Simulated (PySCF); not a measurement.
```xyz
5
charge 0, multiplicity 1
S     0.0000   -0.2045    0.0000
N     0.0000   -1.6899    0.0000
F     1.6444    0.0840    0.0000
F     0.0000    1.4218    0.0000
F    -1.6444    0.0840    0.0000
```

The computed geometry is a stationary point of PBE0/def2-SVP, a saddle point of order 1.

What structure does this define?

It has 5 atoms: 1 nitrogen, 1 sulfur and 3 fluorine (NSF₃). The point group is C2v. All atoms lie on one plane.

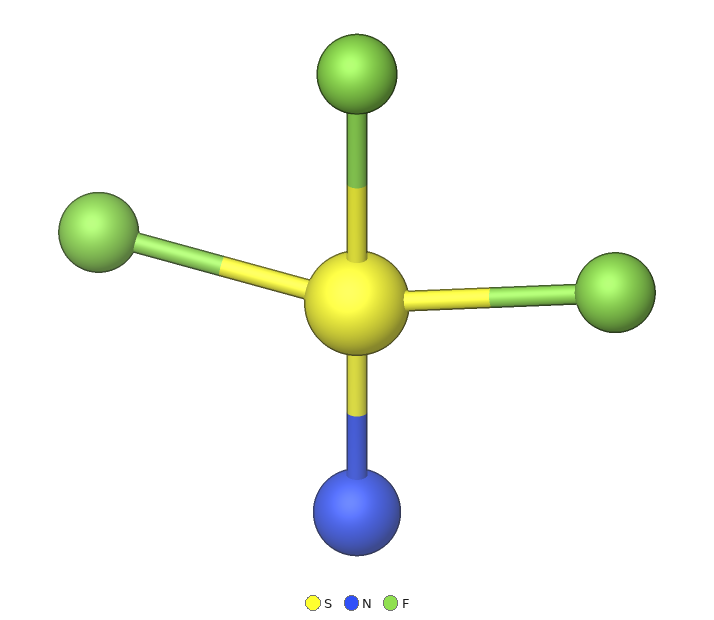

This isn't the lowest structure that the search found: a singlet minimum of C3v symmetry lies 295 kJ/mol lower at the level of the geometry.

Time and hardware: one of the runs behind this (5 atoms in its input) needed 50 s of wall time on 4 threads (processor not recorded).
